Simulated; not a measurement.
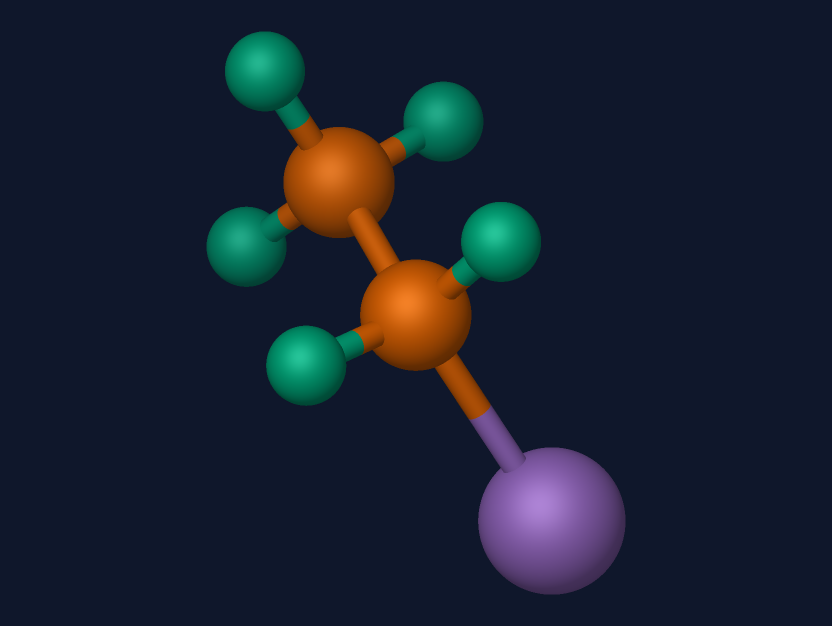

Every bond is drawn as one stick, whatever its order. Colours: lithium purple, carbon orange, hydrogen teal.

Computed geometry: PBE0-D4/def2-TZVP optimisation. No frequency run is at hand to confirm it as a minimum.

Description:

The molecule is C₂H₅Li. Its SMILES string is `[Li][CH2]C`. The point group is Cs. Coordination: 2 C tetrahedral.

More results for the same structure follow; atom numbers are the same in all pictures, views and colours differ.

### Dipole moment

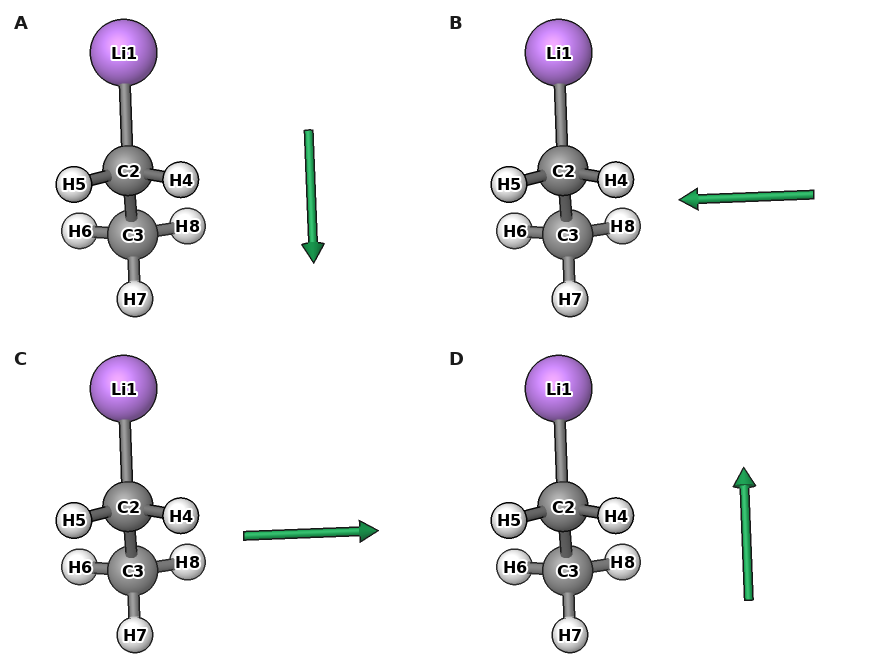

The same molecule four times, each with an arrow. No frequency run is at hand to confirm it as a minimum. Level of theory: RKS PBE0-D4/def2-TZVP.

**Which arrow points along the dipole moment, from the negative to the positive end?**

D. The dipole moment is 5.75 D; it points from the side of H7 to the side of Li1 (the outermost atoms at the two ends).

### Electronic properties

No frequency run is at hand to confirm it as a minimum. Properties computed with RKS PBE0-D4/def2-TZVPP.

Computed properties:

- HOMO energy (Kohn–Sham orbital): −4.59 eV
- LUMO energy (Kohn–Sham orbital): −1.08 eV
- HOMO–LUMO gap: 3.51 eV
- dispersion correction: −7.6 kJ/mol

### Charges

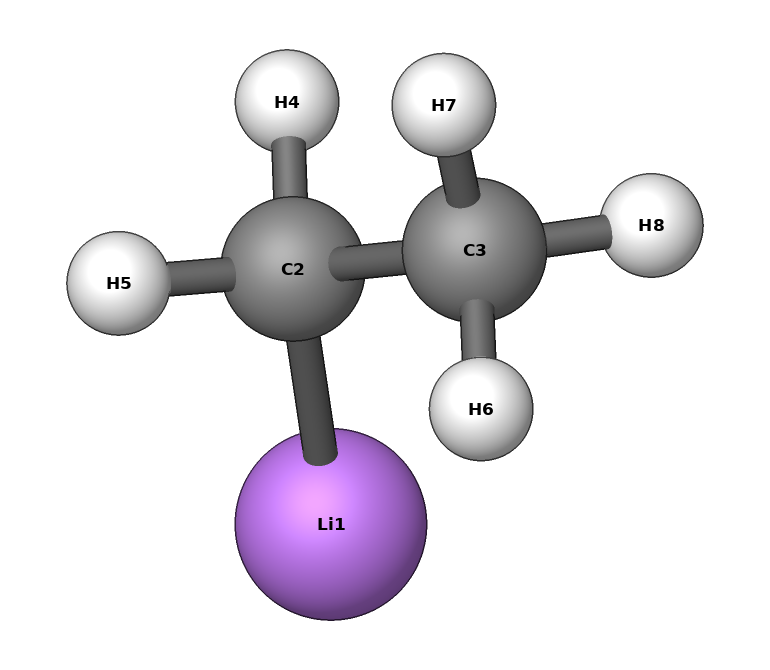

The questions are on Mulliken charges. No frequency run is at hand to confirm it as a minimum. Method: RKS PBE0-D4/def2-TZVP.

List the Mulliken charges.

```json
{"atom": "Li1", "value (e)": "0.72"}
{"atom": "C2", "value (e)": "−0.93"}
{"atom": "C3", "value (e)": "−0.30"}
{"atom": "H4", "value (e)": "0.11"}
{"atom": "H5", "value (e)": "0.11"}
{"atom": "H6", "value (e)": "0.09"}
{"atom": "H7", "value (e)": "0.10"}
{"atom": "H8", "value (e)": "0.09"}
```

Mulliken values depend strongly on the basis set and can even reverse the polarity of a bond.

Wall times with 8 atoms in the input: PBE0-D4/def2-TZVPP, 1.4 s; PBE0-D4/def2-TZVP relaxation, 8.5 s. They ran on 2 threads of Arm Neoverse V2. Launch command: `dft run in.yaml --threads 2 --pin off --events-out ev --progress --plain --max-ram 4352MiB`. Each time covers all that its run computed. The hosts were shared with other jobs. The program was a development build.
